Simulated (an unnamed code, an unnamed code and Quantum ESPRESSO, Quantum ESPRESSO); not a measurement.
# SrCoO2 in a distorted infinite layer structure: Hubbard U from linear response

Wanted: U for Co in SrCoO2 in a distorted infinite layer structure without fitting to experiment, with its cost and its spread between recipes.

Calculated with the unnamed code and Quantum ESPRESSO 7.5; functionals named at each step; plane waves, U on orthogonalised atomic orbitals unless named otherwise, collinear spin, no spin–orbit coupling.

## Step 1: Starting point

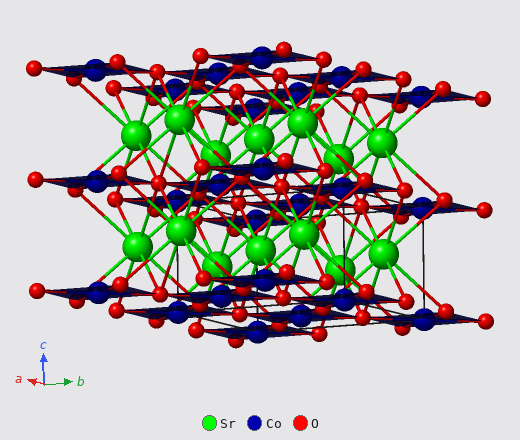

Start, viewed slightly off an axis; strontium green, cobalt blue, oxygen red. 2×1×2 cells are drawn. This picture shows the conventional cell, with its axes. Some periodic images of atoms are drawn too.

This cell was built for the study (infinite layer prototype, lattice guessed from radii), not taken from an experiment; the compound need not form in this structure.

The cell was relaxed beforehand in the unnamed code under PBE with U = 3.15 eV on Co d, ortho-atomic projectors, from parallel moments.

## Step 2: The magnetic state

The response depends on the magnetic state, so a state is chosen first, with a typed U.

One start converged, under PBE with U = 3.32 eV on Co d, ortho-atomic projectors, Quantum ESPRESSO with GBRV potentials.

pw.in reads:

```
&control
  calculation = 'scf'
  prefix = 'pw'
  outdir = './tmp/'
  pseudo_dir = './pseudo/'
  verbosity = 'low'
/
&system
  ibrav = 0
  nat = 4
  ntyp = 3
  ecutwfc = 45
  ecutrho = 360
  nbnd = 30
  occupations = 'smearing'
  smearing = 'fd'
  degauss = 0.00367493
  nspin = 2
  starting_magnetization(1) = 0.1765
/
&electrons
  conv_thr = 1.0e-08
  electron_maxstep = 120
  mixing_beta = 0.3
  mixing_mode = 'plain'
/
ATOMIC_SPECIES
  Co 58.9332 Co.upf
  Sr 87.6200 Sr.upf
  O 15.9990 O.upf
CELL_PARAMETERS angstrom
  4.01462587 0.03588583 0.00000000
  0.03588583 4.01462587 0.00000000
  0.00000000 0.00000000 3.46873511
ATOMIC_POSITIONS crystal
  Co 0.00000000 0.00000000 0.00000000
  Sr 0.50000000 0.50000000 0.50000000
  O 0.50000000 0.00000000 0.00000000
  O 0.00000000 0.50000000 0.00000000
K_POINTS automatic
  6 6 7 0 0 0
HUBBARD {ortho-atomic}
U Co-3d 3.32
```

Command:

```console
> OMP_NUM_THREADS=1 mpirun -n 4 pw.x -nk 4 -in pw.in > pw.out
```

The log of the run:

```text
Program PWSCF v.7.5 starts
[...]
unit-cell volume          =     377.2447 (a.u.)^3
     number of atoms/cell      =            4
[...]
number of electrons       =        39.00
     number of Kohn-Sham states=           30
     kinetic-energy cutoff     =      45.0000  Ry
     charge density cutoff     =     360.0000  Ry
     scf convergence threshold =      1.0E-08
[...]
Exchange-correlation= SLA  PW   PBE  PBE
[...]
Hubbard projectors: ortho-atomic
     Hubbard parameters of DFT+U (Dudarev formulation) in eV:
[...]
atomic species   magnetization
[...]
8 Sym. Ops., with inversion, found
[...]
number of k points=    52  Fermi-Dirac smearing, width (Ry)=  0.0037
[...]
Number of occupied Hubbard levels =    7.0000
     Atomic wfc used for Hubbard projectors are orthogonalized
[...]
iteration #  1     ecut=    45.00 Ry     beta= 0.30
[...]
Number of occupied Hubbard levels =    5.3182
[...]
total energy              =    -431.77269645 Ry
     estimated scf accuracy    <       5.06546259 Ry
     total magnetization       =     4.34 Bohr mag/cell
     absolute magnetization    =     4.39 Bohr mag/cell
     iteration #  2     ecut=    45.00 Ry     beta= 0.30
[...]
total energy              =    -432.23383509 Ry
     estimated scf accuracy    <       9.05123409 Ry
[...]
atom   3 (R=0.206)  charge=  5.4533  magn=  0.1296
     atom   4 (R=0.206)  charge=  5.4533  magn=  0.1296
     End of self-consistent calculation
     =================== HUBBARD OCCUPATIONS ===================
     ------------------------ ATOM    1 ------------------------
     Tr[ns(  1)] (up, down, total) =   4.84866  2.51204  7.36070
     Atomic magnetic moment for atom   1 =   2.33662
     SPIN  1
     eigenvalues:
       0.923  0.946  0.991  0.992  0.997
     eigenvectors (columns):
       0.000  1.000  0.000  0.000 -0.018
       0.000  0.000  0.707 -0.707 -0.000
[...]
occupation matrix ns (before diag.):
[...]
SPIN  2
     eigenvalues:
[...]
eigenvectors (columns):
[...]
occupation matrix ns (before diag.):
[...]
0.000  0.000  0.000  0.211 -0.000
       0.015  0.000  0.000 -0.000  0.093
     Number of occupied Hubbard levels =    7.3607
     Number of k-points >= 100: set verbosity='high' to print the bands.
     the Fermi energy is    10.2135 ev
!    total energy              =    -433.32185202 Ry
     estimated scf accuracy    <          1.7E-09 Ry
     smearing contrib. (-TS)   =      -0.00114223 Ry
     internal energy E=F+TS    =    -433.32070980 Ry
     The total energy is F=E-TS. E is the sum of the following terms:
     one-electron contribution =    -263.05911035 Ry
     hartree contribution      =     151.10690302 Ry
     xc contribution           =     -65.62968943 Ry
     ewald contribution        =    -255.85458059 Ry
     Hubbard energy            =       0.11576756 Ry
     total magnetization       =     2.56 Bohr mag/cell
     absolute magnetization    =     2.78 Bohr mag/cell
     convergence has been achieved in  22 iterations
=------------------------------------------------------------------------------=
   JOB DONE.
=------------------------------------------------------------------------------=
```

Elapsed: 43 s, on 4 MPI ranks of Arm Neoverse V2, shared host; peak memory 0.53 GiB.

Spin moment in the sphere by atom:

| atom | spin moment in the sphere (μB) |
| --- | --- |
| Sr1 | -0.01 |
| Co2 | 2.24 |
| O3 | 0.13 |
| O4 | 0.13 |

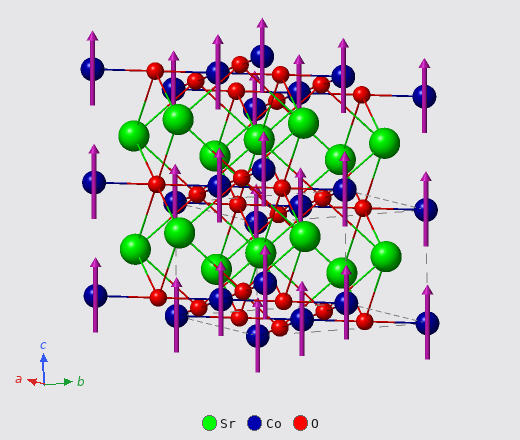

Spin moment in the sphere as arrows, the longest 2.24 μB. Up and down stand for the sign. Arrows give size and sign along the axis of quantisation, drawn up and down the page. 2×1×2 conventional cells are drawn. Some periodic images of atoms are drawn too.

## Step 3: Reference state for the response (PBE, q = 0 alone, QE, GBRV)

The response needs a tightly converged ground state with the Hubbard machinery on and a vanishing or chosen U.

The potential files are GBRV's for PBE; pw.x takes the functional from them. The tables below number the atoms in the order of the source structure, while pw.in lists the atoms with a U first.

Edit pw.in of step 2 so:

```diff
@@ -14,2 +14,3 @@
   nbnd = 30
+  force_symmorphic = .true.
   occupations = 'smearing'
@@ -18,6 +19,6 @@
   nspin = 2
-  starting_magnetization(1) = 0.1765
+  starting_magnetization(1) = 0.1471
 /
 &electrons
-  conv_thr = 1.0e-08
+  conv_thr = 1.0e-11
   electron_maxstep = 120
@@ -40,4 +41,4 @@
 K_POINTS automatic
-  6 6 7 0 0 0
+  4 4 5 0 0 0
 HUBBARD {ortho-atomic}
-U Co-3d 3.32
+U Co-3d 1e-08
```

The log of the run:

```text
[banner, memory and clock lines left out]
Program PWSCF v.7.5 starts
[...]
unit-cell volume          =     377.2447 (a.u.)^3
     number of atoms/cell      =            4
[...]
number of electrons       =        39.00
     number of Kohn-Sham states=           30
     kinetic-energy cutoff     =      45.0000  Ry
     charge density cutoff     =     360.0000  Ry
     scf convergence threshold =      1.0E-11
[...]
Exchange-correlation= SLA  PW   PBE  PBE
[...]
Hubbard projectors: ortho-atomic
     Hubbard parameters of DFT+U (Dudarev formulation) in eV:
[...]
atomic species   magnetization
[...]
8 Sym. Ops., with inversion, found
[...]
number of k points=    21  Fermi-Dirac smearing, width (Ry)=  0.0037
[...]
Number of occupied Hubbard levels =    7.0000
     Atomic wfc used for Hubbard projectors are orthogonalized
[...]
iteration #  1     ecut=    45.00 Ry     beta= 0.30
[...]
Number of occupied Hubbard levels =    5.2932
[...]
total energy              =    -431.58234578 Ry
     estimated scf accuracy    <       5.61747876 Ry
     total magnetization       =     2.96 Bohr mag/cell
     absolute magnetization    =     3.09 Bohr mag/cell
     iteration #  2     ecut=    45.00 Ry     beta= 0.30
[...]
total energy              =    -432.52836753 Ry
     estimated scf accuracy    <      10.12009048 Ry
[...]
k =-0.0022 0.2500 0.0000 (  1915 PWs)   bands (ev):
[...]
k =-0.0022 0.2500 0.2315 (  1918 PWs)   bands (ev):
[...]
k =-0.0022 0.2500 0.4630 (  1929 PWs)   bands (ev):
[...]
k = 0.2478 0.2478 0.2315 (  1920 PWs)   bands (ev):
[...]
k = 0.2478 0.2478 0.4630 (  1931 PWs)   bands (ev):
[...]
k = 0.2523-0.2523 0.2315 (  1928 PWs)   bands (ev):
[...]
k = 0.2523-0.2523 0.4630 (  1925 PWs)   bands (ev):
[...]
k =-0.4956-0.4956 0.0000 (  1924 PWs)   bands (ev):
[...]
k =-0.4956-0.4956 0.2315 (  1930 PWs)   bands (ev):
[...]
17.2264  19.1017  19.4688  19.5458  20.4819  20.9590
          k =-0.4956-0.4956 0.4630 (  1940 PWs)   bands (ev):
[...]
-5.6668  -5.6594   4.0041   5.5363   6.0467   6.7641   6.8137   8.8776
     9.8712  10.7073  10.7695  10.8040  11.6064  13.5005  16.3242  16.5097
    18.5354  18.7345  20.5937  20.7331  20.8899  21.0221
     the Fermi energy is    10.2546 ev
!    total energy              =    -433.45516663 Ry
     estimated scf accuracy    <          5.4E-12 Ry
     smearing contrib. (-TS)   =      -0.00313867 Ry
     internal energy E=F+TS    =    -433.45202795 Ry
     The total energy is F=E-TS. E is the sum of the following terms:
     one-electron contribution =    -262.96499175 Ry
     hartree contribution      =     150.90222142 Ry
     xc contribution           =     -65.53467703 Ry
     ewald contribution        =    -255.85458059 Ry
     Hubbard energy            =       0.00000000 Ry
     total magnetization       =     2.21 Bohr mag/cell
     absolute magnetization    =     2.43 Bohr mag/cell
     convergence has been achieved in  28 iterations
```

Elapsed: 29 s, on 4 MPI ranks; peak memory 0.46 GiB.

This step gave:

```yaml
magnetization: 2.21 μB
final_state: ferromagnetic
largest_moment: 1.918 μB
```

## Step 4: PBE, q = 0 alone, QE, GBRV

The cheapest recipe shifts the site in the one cell. hp.x does this by perturbation theory on a saved ground state with a vanishing U.

hp.in reads:

```
&inputhp
  prefix = 'pw'
  outdir = './tmp/'
  nq1 = 1, nq2 = 1, nq3 = 1
  conv_thr_chi = 1.0e-06
  iverbosity = 2
/
```

Command:

```console
> OMP_NUM_THREADS=1 mpirun -n 4 hp.x -nk 4 -in hp.in > hp.out
```

The log of the run:

```text
[banner, memory and clock lines left out]
Program HP v.7.5 starts
[...]
Calculation of Hubbard parameters using the HP code based on DFPT
[...]
Exchange-correlation= PBE
[...]
unit-cell volume          =      377.2447 (a.u.)^3
     number of atoms/cell      =             4
[...]
Input Hubbard parameters (in eV):
[...]
The grid of q-points ( 1, 1, 1)  (  1 q-points ) :
[...]
Calculation for q #   1 = (   0.0000000   0.0000000   0.0000000 )
[...]
G cutoff =  524.8864  (  43483 G-vectors)     FFT grid: ( 45, 45, 40)
     G cutoff =  262.4432  (  15383 G-vectors)  smooth grid: ( 36, 36, 27)
[...]
Atomic wfc used for the projector on the Hubbard manifold are orthogonalized
[...]
atom #  1   q point #   1   iter #   1
[...]
chi:   1  -0.4273409775
[...]
atom #  1   q point #   1   iter #   2
[...]
chi:   1   0.3180916422   residue:    0.7454326197
[...]
atom #  1   q point #   1   iter #   3
[...]
chi:   1  -0.1696151527   residue:    0.4877067949
[...]
atom #  1   q point #   1   iter #   4
[...]
chi:   1  -0.1660414598   residue:    0.0035736929
[...]
atom #  1   q point #   1   iter #   5
[...]
chi:   1  -0.1718228216   residue:    0.0057813618
[...]
atom #  1   q point #   1   iter #   6
[...]
chi:   1  -0.1933810298   residue:    0.0215582081
[...]
chi:   1  -0.2493896399   residue:    0.0560086102
[...]
atom #  1   q point #   1   iter #  25
[...]
chi:   1  -0.3436824431   residue:    0.0000090996
[...]
atom #  1   q point #   1   iter #  26
[...]
chi:   1  -0.3436860117   residue:    0.0000035686
[...]
atom #  1   q point #   1   iter #  27
[...]
chi:   1  -0.3436864292   residue:    0.0000004175
[...]
CONVERGENCE HAS BEEN REACHED
[...]
q #   1 =  0.000000000   0.000000000   0.000000000
     Post-processing calculation of Hubbard parameters ...
[...]
```

Run time: 1.8 min. Hardware: 4 MPI ranks; peak memory 0.47 GiB; 7.4 min of CPU time.

Bare and screened response, and U:

| site | electrons | χ₀ (1/eV) | χ (1/eV) | U (eV) |
| --- | --- | --- | --- | --- |
| Co (site 1 of hp.x) | 7.406 | -0.4273 | -0.3437 | 0.57 |

For Co the on-site elements alone give 1/χ₀ − 1/χ = 0.57 eV, and the program reports 0.57 eV from the full matrices.

U on Co is 0.57 eV. All images of the site are shifted together here, so the value is not converged.

The response is measured on a state that is ferromagnetic, 1.9 μB.

## Step 5: SCF at the computed U (PBE+U (0.57 eV, computed), QE, GBRV)

A last run at the computed value shows what it does to the state.

Edit pw.in of step 3 so:

```diff
@@ -14,3 +14,2 @@
   nbnd = 30
-  force_symmorphic = .true.
   occupations = 'smearing'
@@ -22,3 +21,3 @@
 &electrons
-  conv_thr = 1.0e-11
+  conv_thr = 1.0e-08
   electron_maxstep = 120
@@ -43,2 +42,2 @@
 HUBBARD {ortho-atomic}
-U Co-3d 1e-08
+U Co-3d 0.57
```

Command:

```console
> OMP_NUM_THREADS=1 mpirun -n 4 pw.x -nk 4 -in pw.in > pw.out
```

The log of the run:

```text
[banner, memory and clock lines left out]
Program PWSCF v.7.5 starts
[...]
unit-cell volume          =     377.2447 (a.u.)^3
     number of atoms/cell      =            4
[...]
number of electrons       =        39.00
     number of Kohn-Sham states=           30
     kinetic-energy cutoff     =      45.0000  Ry
     charge density cutoff     =     360.0000  Ry
     scf convergence threshold =      1.0E-08
[...]
estimated scf accuracy    <       0.00000400 Ry
     total magnetization       =     2.37 Bohr mag/cell
     absolute magnetization    =     2.60 Bohr mag/cell
     iteration #120     ecut=    45.00 Ry     beta= 0.30
[...]
total energy              =    -433.42630298 Ry
     estimated scf accuracy    <       0.00000347 Ry
     total magnetization       =     2.37 Bohr mag/cell
     absolute magnetization    =     2.60 Bohr mag/cell
     End of self-consistent calculation
     convergence NOT achieved after 120 iterations: stopping
```

It took 2 min on 4 MPI ranks; peak memory 0.46 GiB.

No converged result was reached; the numbers in the log don't describe the system.

## Step 6: Reference state for the response (PBE, q-mesh 2×2×2, QE, PseudoDojo)

The response needs a tightly converged ground state with the Hubbard machinery on and a vanishing or chosen U.

The potential files are PseudoDojo's for PBE; pw.x takes the functional from them. The tables below number the atoms in the order of the source structure, while pw.in lists the atoms with a U first.

Edit pw.in of step 5 so:

```diff
@@ -11,5 +11,6 @@
   ntyp = 3
-  ecutwfc = 45
-  ecutrho = 360
+  ecutwfc = 84.0001
+  ecutrho = 336
   nbnd = 30
+  force_symmorphic = .true.
   occupations = 'smearing'
@@ -21,3 +22,3 @@
 &electrons
-  conv_thr = 1.0e-08
+  conv_thr = 1.0e-11
   electron_maxstep = 120
@@ -40,4 +41,4 @@
 K_POINTS automatic
-  4 4 5 0 0 0
+  4 4 6 0 0 0
 HUBBARD {ortho-atomic}
-U Co-3d 0.57
+U Co-3d 1e-08
```

The log of the run:

```text
[banner, memory and clock lines left out]
Program PWSCF v.7.5 starts
[...]
Message from routine set_cutoff:
     ecutrho < 4*ecutwfc, are you sure?
[...]
unit-cell volume          =     377.2447 (a.u.)^3
     number of atoms/cell      =            4
[...]
number of electrons       =        39.00
     number of Kohn-Sham states=           30
[...]
The total energy is F=E-TS. E is the sum of the following terms:
     one-electron contribution =    -232.47370080 Ry
     hartree contribution      =     136.97321032 Ry
     xc contribution           =     -89.52530715 Ry
     ewald contribution        =    -255.85458059 Ry
     Hubbard energy            =       0.00000000 Ry
     total magnetization       =     2.33 Bohr mag/cell
     absolute magnetization    =     2.52 Bohr mag/cell
     convergence has been achieved in  26 iterations
[key lines of the parts left out:]
!    total energy              =    -440.88304644 Ry
the Fermi energy is    10.3687 ev
```

The job ended after 61 s (4 MPI ranks; peak memory 0.5 GiB).

Read from the output:

- magnetization: 2.33 μB
- final state: ferromagnetic
- largest moment: 1.984 μB

## Step 7: PBE, q-mesh 2×2×2, QE, PseudoDojo

Another set of potentials brings other atomic orbitals, on which U is defined. hp.x does this by perturbation theory on a saved ground state with a vanishing U.

hp.in reads:

```
&inputhp
  prefix = 'pw'
  outdir = './tmp/'
  nq1 = 2, nq2 = 2, nq3 = 2
  conv_thr_chi = 1.0e-06
  iverbosity = 2
/
```

Command:

```console
> OMP_NUM_THREADS=1 mpirun -n 4 hp.x -nk 4 -in hp.in > hp.out
```

The log of the run:

```text
Program HP v.7.5 starts
[...]
Calculation of Hubbard parameters using the HP code based on DFPT
[...]
Exchange-correlation= PBE
[...]
unit-cell volume          =      377.2447 (a.u.)^3
     number of atoms/cell      =             4
[...]
Input Hubbard parameters (in eV):
[...]
The grid of q-points ( 2, 2, 2)  (  6 q-points ) :
[...]
Calculation for q #   1 = (   0.0000000   0.0000000   0.0000000 )
[...]
G cutoff =  489.8940  (  39227 G-vectors)     FFT grid: ( 45, 45, 40)
[...]
Atomic wfc used for the projector on the Hubbard manifold are orthogonalized
[...]
atom #  1   q point #   1   iter #   1
[...]
chi:   1  -0.3511285925
[...]
atom #  1   q point #   1   iter #   2
[...]
chi:   1   0.1232455726   residue:    0.4743741652
[...]
atom #  1   q point #   1   iter #   3
[...]
chi:   1  -0.1377322990   residue:    0.2609778716
[...]
chi:   1  -0.1329093433   residue:    0.0048229557
[...]
CONVERGENCE HAS BEEN REACHED
[...]
Calculation for q #   2 = (   0.0000000   0.0000000  -0.5787104 )
[...]
unit-cell volume          =     377.2447 (a.u.)^3
     number of atoms/cell      =            4
[...]
number of electrons       =        39.00
     number of Kohn-Sham states=           30
     kinetic-energy cutoff     =      84.0001  Ry
[...]
8 Sym. Ops., with inversion, found
[...]
number of k points=    56  Fermi-Dirac smearing, width (Ry)=  0.0037
[...]
Number of occupied Hubbard levels =    7.4950
     Atomic wfc used for Hubbard projectors are orthogonalized
[...]
G cutoff =  489.8940  (  39227 G-vectors)     FFT grid: ( 45, 45, 40)
[...]
Atomic wfc used for the projector on the Hubbard manifold are orthogonalized
[...]
chi:   1  -3.1235842161
[...]
CONVERGENCE HAS BEEN REACHED
[...]
Calculation for q #   4 = (   0.0044699  -0.5000599  -0.5787104 )
[...]
unit-cell volume          =     377.2447 (a.u.)^3
     number of atoms/cell      =            4
[...]
number of electrons       =        39.00
     number of Kohn-Sham states=           30
     kinetic-energy cutoff     =      84.0001  Ry
     charge density cutoff     =     336.0000  Ry
     Exchange-correlation= PBE
[...]
Hubbard projectors: ortho-atomic
     Hubbard parameters of DFT+U (Dudarev formulation) in eV:
[...]
atomic species   magnetization
[...]
8 Sym. Ops., with inversion, found
[...]
number of k points=    80  Fermi-Dirac smearing, width (Ry)=  0.0037
[...]
Number of occupied Hubbard levels =    7.4950
     Atomic wfc used for Hubbard projectors are orthogonalized
[...]
G cutoff =  489.8940  (  39227 G-vectors)     FFT grid: ( 45, 45, 40)
[...]
Atomic wfc used for the projector on the Hubbard manifold are orthogonalized
[...]
chi:   1  -4.1357973232
[...]
chi:   1  -0.2026162609   residue:    0.0000982776
[...]
atom #  1   q point #   4   iter #  25
      chi:   1  -0.2025459981   residue:    0.0000702628
[...]
atom #  1   q point #   4   iter #  26
```

The job ended after 19 min (4 MPI ranks; peak memory 0.5 GiB).

The run was stopped unfinished when the time set aside for it ran out, so what it printed is not taken as a result.

(Part 1 of 2 ends here.)

[Logs and program files are shortened in this print: banners, set-up blocks, solver, clock and traceback lines can be left out without a mark of their own.]

[Logs are printed without paths, hosts, clocks, repeated set-up lines and the standing remarks that a program may print on its own settings, such as how far it seeks lower states.]

[Hosts, paths, dates, database ids (printed as entryN), source tags and the programs' standing remarks are cut or masked in the printed files.]

[Where a cell is said to come from a database of computed structures, the database is the Materials Project.]
